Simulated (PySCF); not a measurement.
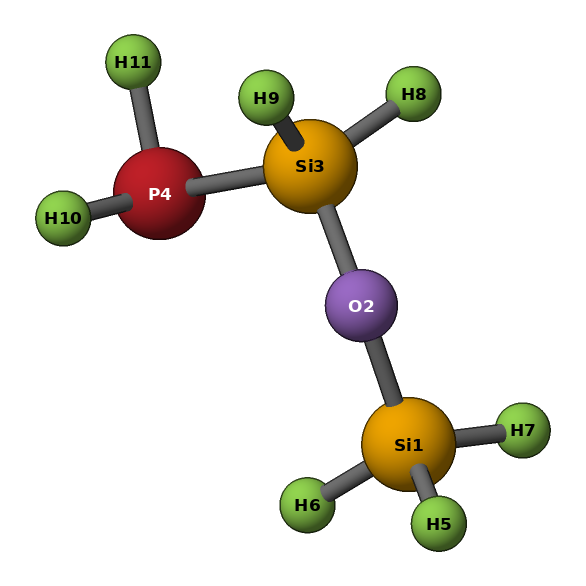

The questions are on isotropic NMR shieldings of the Si atoms. Computed geometry: PBE0-D3(BJ)/def2-SVP optimisation. No frequency run is at hand to confirm it as a minimum. Level of theory: GIAO KT3/pcSseg-2 NMR shielding, non-relativistic, gas phase (PySCF 2.14.0).

Give the isotropic NMR shieldings of the Si atoms atom by atom.

```
atom  σ (ppm)
 Si1    399.5
 Si3    371.3
```

Cost: the KT3/pcSseg-2 NMR shielding run behind this (11 atoms in its input) needed 29 s (wall time) on one thread (processor not recorded).
